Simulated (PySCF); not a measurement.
**Si2NH6 (charge −1): geometry relaxation (part 1 of 2)**

The run: geometry relaxation of Si2NH6, charge −1, SMILES [SiH3][N-][SiH3]. Method and program: HF/LANL2DZ, RHF, core potentials lanl2dz (PySCF 2.14.0).

The atoms were displaced at random from an optimised geometry. Figures and captions count atoms from 1; the log counts them from 0 in places.

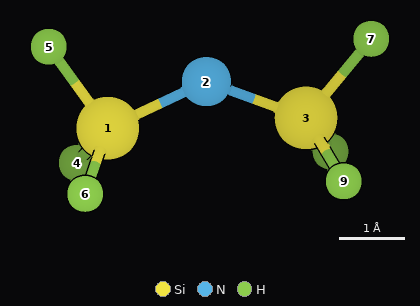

*The starting structure (ball-and-stick view, seen at a tilt; atoms are numbered from 1 in the order of the input).*

Bond lengths as drawn: H–Si 1.41 to 1.63 Å and N–Si 1.68 to 1.69 Å.

## Input file (run.py)
```python
from pyscf import gto, scf
from pyscf.geomopt.geometric_solver import kernel as optimise

mol = gto.Mole()
mol.atom = 'mol.xyz'
mol.ecp = {'Si': 'lanl2dz'}
mol.basis = 'lanl2dz'
mol.verbose = 3
mol.max_memory = 1860
mol.charge = -1
mol.build()

mf = scf.RHF(mol)
mf = mf.density_fit()
converged, mol_eq = optimise(mf, maxsteps=100)
print('converged:', converged)
print(mol_eq.tostring())

mf.reset(mol_eq)
mol = mol_eq
mf.kernel()
e_final = mf.e_tot
print('E(%s) = %.9f' % ('HF', e_final))
```

## File mol.xyz
```
9

Si    -0.771707     1.106141    -0.831446
N      0.543586     0.167965    -0.325751
Si     0.739307    -1.067434     0.790222
H     -1.863829     0.301763    -1.528739
H     -0.095651     1.980972    -1.971217
H     -1.461415     2.046971     0.065482
H      2.348375    -1.308610     0.913478
H      0.111343    -2.321210     0.668885
H      0.530327    -0.704381     2.242835
```

Machine: 1 thread of Intel Xeon @ 2.50GHz (Skylake/Cascade Lake), 189 GiB of memory available, shared host.

Launch command:
```bash
OMP_NUM_THREADS=1 python run.py
```

## What the program printed
```
#|     Arguments passed to driver run_optimizer():      |#
customengine              <pyscf.geomopt.geometric_solver.PySCFEngine object>
maxiter                   100
----------------------------------------------------------
Custom engine selected.
Bonds will be generated from interatomic distances less than 1.20 times sum of covalent radii
27 internal coordinates being used (instead of 27 Cartesians)
Internal coordinate system (atoms numbered from 1):
Distance 1-2
Distance 1-4
Distance 1-5
Distance 1-6
Distance 2-3
Distance 3-7
Distance 3-8
Distance 3-9
Angle 2-1-4
Angle 2-1-5
Angle 2-1-6
Angle 4-1-5
Angle 4-1-6
Angle 5-1-6
Angle 1-2-3
Angle 2-3-7
Angle 2-3-8
Angle 2-3-9
Angle 7-3-8
Angle 7-3-9
Angle 8-3-9
Dihedral 4-1-2-3
Dihedral 5-1-2-3
Dihedral 6-1-2-3
Dihedral 1-2-3-7
Dihedral 1-2-3-8
Dihedral 1-2-3-9
Translation-X 1-9
Translation-Y 1-9
Translation-Z 1-9
Rotation-A 1-9
Rotation-B 1-9
Rotation-C 1-9
<class 'geometric.internal.Distance'> : 8
<class 'geometric.internal.Angle'> : 13
<class 'geometric.internal.Dihedral'> : 6
<class 'geometric.internal.TranslationX'> : 1
<class 'geometric.internal.TranslationY'> : 1
<class 'geometric.internal.TranslationZ'> : 1
<class 'geometric.internal.RotationA'> : 1
<class 'geometric.internal.RotationB'> : 1
<class 'geometric.internal.RotationC'> : 1
> ===== Optimization Info: ====
> Job type: Energy minimization
> Maximum number of optimization cycles: 100
> Initial / maximum trust radius (Angstrom): 0.100 / 0.300
> Convergence Criteria:
> Will converge when all 5 criteria are reached:
>  |Delta-E| < 1.00e-06
>  RMS-Grad  < 3.00e-04
>  Max-Grad  < 4.50e-04
>  RMS-Disp  < 1.20e-03
>  Max-Disp  < 1.80e-03
> === End Optimization Info ===

Geometry optimization cycle 1
Cartesian coordinates (Angstrom)
 Atom        New coordinates             dX        dY        dZ
  Si  -0.771707   1.106141  -0.831446    0.000000  0.000000  0.000000
   N   0.543586   0.167965  -0.325751    0.000000  0.000000  0.000000
  Si   0.739307  -1.067434   0.790222    0.000000  0.000000  0.000000
   H  -1.863829   0.301763  -1.528739    0.000000  0.000000  0.000000
   H  -0.095651   1.980972  -1.971217    0.000000  0.000000  0.000000
   H  -1.461415   2.046971   0.065482    0.000000  0.000000  0.000000
   H   2.348375  -1.308610   0.913478    0.000000  0.000000  0.000000
   H   0.111343  -2.321210   0.668885    0.000000  0.000000  0.000000
   H   0.530327  -0.704381   2.242835    0.000000  0.000000  0.000000

WARN: Mole.unit (angstrom) is changed to Bohr

WARN: Even tempered Gaussians are generated as DF auxbasis for  Si N H

converged SCF energy = -65.3694220708617
--------------- DFRHF_Scanner gradients ---------------
         x                y                z
0 Si    -0.0414368774     0.0015012079     0.0461733323
1 N     0.0270672360     0.0039255707    -0.0108259731
2 Si    -0.0756306888    -0.0406934702    -0.0168563700
3 H     0.0032949928    -0.0084879857    -0.0038438560
4 H     0.0236988197     0.0038624442    -0.0142288487
5 H     0.0073998983    -0.0054555687    -0.0071804482
6 H     0.0305055082     0.0078605535     0.0035504220
7 H     0.0165751553     0.0346631800     0.0057360728
8 H     0.0085259560     0.0028240683    -0.0025243311
----------------------------------------------
cycle 1: E = -65.3694220709  dE = -65.3694  norm(grad) = 0.126454
Step    0 : Gradient = 4.215e-02/8.752e-02 (rms/max) Energy = -65.3694220709
Hessian Eigenvalues: 2.30000e-02 2.30000e-02 5.00000e-02 ... 2.50000e-01 3.67591e-01 3.89036e-01

Geometry optimization cycle 2
Cartesian coordinates (Angstrom)
 Atom        New coordinates             dX        dY        dZ
  Si  -0.709216   1.116638  -0.913289    0.062491  0.010497 -0.081843
   N   0.571131   0.174406  -0.310109    0.027545  0.006441  0.015642
  Si   0.836211  -1.037470   0.840629    0.096904  0.029964  0.050407
   H  -1.866462   0.359585  -1.530041   -0.002633  0.057822 -0.001302
   H  -0.277578   2.053090  -2.024334   -0.181927  0.072118 -0.053117
   H  -1.432218   2.020147   0.040990    0.029197 -0.026824 -0.024492
   H   2.311586  -1.418619   0.973306   -0.036789 -0.110009  0.059828
   H   0.137580  -2.341300   0.655124    0.026237 -0.020090 -0.013761
   H   0.509302  -0.724301   2.291472   -0.021025 -0.019920  0.048637

WARN: Even tempered Gaussians are generated as DF auxbasis for  Si N H

converged SCF energy = -65.3920762781453
--------------- DFRHF_Scanner gradients ---------------
         x                y                z
0 Si    -0.0182064916     0.0091088597     0.0043609534
1 N     0.0174623680     0.0008156503    -0.0065646436
2 Si    -0.0167597081    -0.0150862471     0.0029988372
3 H     0.0007321535    -0.0011120294     0.0008464970
4 H     0.0025222929     0.0023764869    -0.0038869422
5 H     0.0013344719    -0.0031162444    -0.0026261763
6 H     0.0084661159     0.0003803877     0.0024861227
7 H     0.0023979863     0.0064462979     0.0011424447
8 H     0.0020508112     0.0001868384     0.0012429069
----------------------------------------------
cycle 2: E = -65.3920762781  dE = -0.0226542  norm(grad) = 0.0384711
Step    1 : Displace = 1.015e-01/2.028e-01 (rms/max) Trust = 1.000e-01 (=) Grad = 1.282e-02/2.275e-02 (rms/max) E (change) = -65.3920762781 (-2.265e-02) Quality = 0.990
Hessian Eigenvalues: 2.30000e-02 2.30051e-02 5.00000e-02 ... 2.46939e-01 3.75161e-01 4.12073e-01

Geometry optimization cycle 3
Cartesian coordinates (Angstrom)
 Atom        New coordinates             dX        dY        dZ
  Si  -0.708953   1.102177  -0.918173    0.000263 -0.014461 -0.004884
   N   0.522530   0.164325  -0.277216   -0.048601 -0.010081  0.032894
  Si   0.854510  -1.023854   0.857178    0.018299  0.013616  0.016549
   H  -1.879840   0.391644  -1.566058   -0.013378  0.032059 -0.036017
   H  -0.259752   2.022694  -1.999961    0.017825 -0.030396  0.024373
   H  -1.426729   2.045904   0.026138    0.005489  0.025756 -0.014853
   H   2.287219  -1.401415   0.932035   -0.024367  0.017203 -0.041272
   H   0.176020  -2.364514   0.662414    0.038440 -0.023213  0.007290
   H   0.515332  -0.734785   2.307392    0.006030 -0.010483  0.015920

WARN: Even tempered Gaussians are generated as DF auxbasis for  Si N H

converged SCF energy = -65.3944397363599
--------------- DFRHF_Scanner gradients ---------------
         x                y                z
0 Si    -0.0061222714     0.0013698982    -0.0015900953
1 N     0.0099433801     0.0027800539    -0.0059156606
2 Si     0.0023795101    -0.0040722516     0.0055364591
3 H     0.0001510426     0.0005966742    -0.0002722157
4 H    -0.0009707661    -0.0026390577     0.0033638197
5 H     0.0004893960     0.0002738799    -0.0002104428
6 H    -0.0061249110     0.0015190412    -0.0007217168
7 H     0.0002197740     0.0004499836    -0.0005392013
8 H     0.0000348458    -0.0002782217     0.0003490539
----------------------------------------------
cycle 3: E = -65.3944397364  dE = -0.00236346  norm(grad) = 0.0172481
Step    2 : Displace = 4.067e-02/5.953e-02 (rms/max) Trust = 1.414e-01 (+) Grad = 5.749e-03/1.190e-02 (rms/max) E (change) = -65.3944397364 (-2.363e-03) Quality = 1.125
Hessian Eigenvalues: 2.29999e-02 2.30022e-02 5.00000e-02 ... 2.65042e-01 3.74833e-01 3.95153e-01

Geometry optimization cycle 4
Cartesian coordinates (Angstrom)
 Atom        New coordinates             dX        dY        dZ
  Si  -0.713866   1.106520  -0.922577   -0.004914  0.004343 -0.004404
   N   0.455122   0.147397  -0.238802   -0.067408 -0.016928  0.038414
  Si   0.857522  -1.028657   0.867230    0.003012 -0.004803  0.010052
   H  -1.889459   0.422831  -1.593112   -0.009619  0.031187 -0.027053
   H  -0.228935   2.021218  -2.004059    0.030818 -0.001476 -0.004098
   H  -1.441433   2.071161   0.004854   -0.014704  0.025257 -0.021283
   H   2.307524  -1.387442   0.901940    0.020305  0.013974 -0.030094
   H   0.202887  -2.397083   0.687087    0.026867 -0.032570  0.024673
   H   0.530974  -0.753768   2.321186    0.015642 -0.018984  0.013794

WARN: Even tempered Gaussians are generated as DF auxbasis for  Si N H

converged SCF energy = -65.3957989717708
--------------- DFRHF_Scanner gradients ---------------
         x                y                z
0 Si     0.0004808113    -0.0031468911    -0.0010515891
1 N     0.0043566707     0.0035376846    -0.0045151340
2 Si     0.0032411525     0.0020916201     0.0043036586
3 H    -0.0003565252     0.0006998735     0.0000895966
4 H    -0.0011533795    -0.0011784856     0.0017546745
5 H    -0.0007848007     0.0009600225     0.0012117975
6 H    -0.0030587009    -0.0000790172    -0.0010362964
7 H    -0.0014127004    -0.0025985421    -0.0004602144
8 H    -0.0013125279    -0.0002862646    -0.0002964932
----------------------------------------------
cycle 4: E = -65.3957989718  dE = -0.00135924  norm(grad) = 0.0112801
Step    3 : Displace = 4.119e-02/7.940e-02 (rms/max) Trust = 2.000e-01 (+) Grad = 3.760e-03/7.203e-03 (rms/max) E (change) = -65.3957989718 (-1.359e-03) Quality = 1.559
Hessian Eigenvalues: 2.29739e-02 2.30001e-02 4.36916e-02 ... 2.41861e-01 3.83621e-01 4.12800e-01

Geometry optimization cycle 5
Cartesian coordinates (Angstrom)
 Atom        New coordinates             dX        dY        dZ
  Si  -0.742513   1.116719  -0.920750   -0.028646  0.010199  0.001827
   N   0.277509   0.098302  -0.140675   -0.177613 -0.049095  0.098127
  Si   0.841631  -1.049254   0.889260   -0.015891 -0.020596  0.022030
   H  -1.908012   0.499692  -1.671992   -0.018553  0.076861 -0.078880
   H  -0.129954   1.991413  -1.987205    0.098980 -0.029805  0.016854
   H  -1.474816   2.148189  -0.066564   -0.033383  0.077028 -0.071418
   H   2.322189  -1.319306   0.817592    0.014665  0.068136 -0.084348
   H   0.281638  -2.471531   0.737806    0.078751 -0.074448  0.050720
   H   0.612665  -0.812048   2.366276    0.081691 -0.058280  0.045090

WARN: Even tempered Gaussians are generated as DF auxbasis for  Si N H

converged SCF energy = -65.3975996702933
--------------- DFRHF_Scanner gradients ---------------
         x                y                z
0 Si     0.0063795375    -0.0078898612     0.0029299765
1 N     0.0005430447     0.0020484585    -0.0014630797
2 Si    -0.0007601746     0.0094088378    -0.0006961650
3 H    -0.0006961304     0.0005376771    -0.0000945266
4 H    -0.0008135093     0.0004504641    -0.0002614265
5 H    -0.0016488631     0.0016831177     0.0013878780
6 H    -0.0006709800    -0.0007917820    -0.0009864415
7 H    -0.0012713687    -0.0052915611    -0.0001697130
8 H    -0.0010615561    -0.0001553509    -0.0006465022
----------------------------------------------
cycle 5: E = -65.3975996703  dE = -0.0018007  norm(grad) = 0.0158181
Step    4 : Displace = 1.153e-01/2.088e-01 (rms/max) Trust = 2.828e-01 (+) Grad = 5.273e-03/1.056e-02 (rms/max) E (change) = -65.3975996703 (-1.801e-03) Quality = 1.312
Hessian Eigenvalues: 2.28648e-02 2.30001e-02 3.01618e-02 ... 2.36121e-01 3.81990e-01 4.44115e-01

Geometry optimization cycle 6
Cartesian coordinates (Angstrom)
 Atom        New coordinates             dX        dY        dZ
  Si  -0.770825   1.122555  -0.916542   -0.028312  0.005835  0.004208
   N   0.150001   0.062546  -0.072778   -0.127507 -0.035755  0.067896
  Si   0.830378  -1.065000   0.901690   -0.011253 -0.015746  0.012430
   H  -1.916632   0.546775  -1.727062   -0.008620  0.047083 -0.055070
   H  -0.055318   1.954820  -1.959501    0.074636 -0.036593  0.027704
   H  -1.490073   2.198115  -0.117645   -0.015257  0.049926 -0.051081
   H   2.326290  -1.263853   0.761359    0.004101  0.055453 -0.056234
   H   0.328936  -2.500698   0.761229    0.047298 -0.029167  0.023423
   H   0.677580  -0.853084   2.393000    0.064915 -0.041036  0.026724

WARN: Even tempered Gaussians are generated as DF auxbasis for  Si N H

converged SCF energy = -65.3984383342268
--------------- DFRHF_Scanner gradients ---------------
         x                y                z
0 Si     0.0031175543    -0.0048625811     0.0029558405
1 N     0.0005123999     0.0004467781    -0.0001560502
2 Si    -0.0019541447     0.0066906491    -0.0019430710
3 H    -0.0004775283     0.0001201620    -0.0002885241
4 H    -0.0000368243     0.0006047227    -0.0005876290
5 H    -0.0008515143     0.0011231467     0.0005408834
6 H     0.0012261892    -0.0007599632    -0.0003193672
7 H    -0.0008132064    -0.0032167016     0.0001704256
8 H    -0.0007229252    -0.0001462126    -0.0003725080
----------------------------------------------
cycle 6: E = -65.3984383342  dE = -0.000838664  norm(grad) = 0.0105909
Step    5 : Displace = 8.053e-02/1.488e-01 (rms/max) Trust = 3.000e-01 (+) Grad = 3.530e-03/7.236e-03 (rms/max) E (change) = -65.3984383342 (-8.387e-04) Quality = 1.382
Hessian Eigenvalues: 2.19283e-02 2.30001e-02 2.41036e-02 ... 2.12079e-01 3.76944e-01 3.93046e-01

Geometry optimization cycle 7
Cartesian coordinates (Angstrom)
 Atom        New coordinates             dX        dY        dZ
  Si  -0.787220   1.125595  -0.914849   -0.016395  0.003040  0.001693
   N   0.060776   0.037717  -0.025531   -0.089225 -0.024830  0.047247
  Si   0.816934  -1.075676   0.913270   -0.013444 -0.010676  0.011580
   H  -1.916657   0.576609  -1.761923   -0.000025  0.029834 -0.034861
   H  -0.002188   1.923096  -1.936244    0.053130 -0.031724  0.023258
   H  -1.494626   2.225534  -0.150717   -0.004553  0.027419 -0.033073
   H   2.312015  -1.215351   0.716813   -0.014275  0.048502 -0.044545
   H   0.362726  -2.515002   0.769848    0.033790 -0.014304  0.008619
   H   0.728576  -0.880345   2.413082    0.050996 -0.027261  0.020082

WARN: Even tempered Gaussians are generated as DF auxbasis for  Si N H

converged SCF energy = -65.3987387100023
--------------- DFRHF_Scanner gradients ---------------
         x                y                z
0 Si     0.0003484384    -0.0008145218     0.0009430739
1 N     0.0006029013     0.0000933966    -0.0003683805
2 Si    -0.0017368682     0.0011633361    -0.0002697896
3 H    -0.0000503839    -0.0000833349     0.0001217531
4 H     0.0002443416     0.0003268038    -0.0004120796
5 H    -0.0000796024    -0.0000912749     0.0000116967
6 H     0.0002051554    -0.0000687661    -0.0000970426
7 H     0.0002177084    -0.0004940002    -0.0000794368
8 H     0.0002483093    -0.0000316386     0.0001502054
----------------------------------------------
cycle 7: E = -65.39873871  dE = -0.000300376  norm(grad) = 0.00272757
Step    6 : Displace = 5.732e-02/1.040e-01 (rms/max) Trust = 3.000e-01 (=) Grad = 9.092e-04/2.108e-03 (rms/max) E (change) = -65.3987387100 (-3.004e-04) Quality = 1.185
Hessian Eigenvalues: 1.75489e-02 2.30002e-02 2.32391e-02 ... 2.08743e-01 3.65572e-01 3.86122e-01
```

Cost: the PySCF run behind this (9 atoms in its input) took 27 s (wall time) on one thread of Intel Xeon at 2.5 GHz (Skylake/Cascade Lake). The machine was shared with other jobs, which can slow a run.
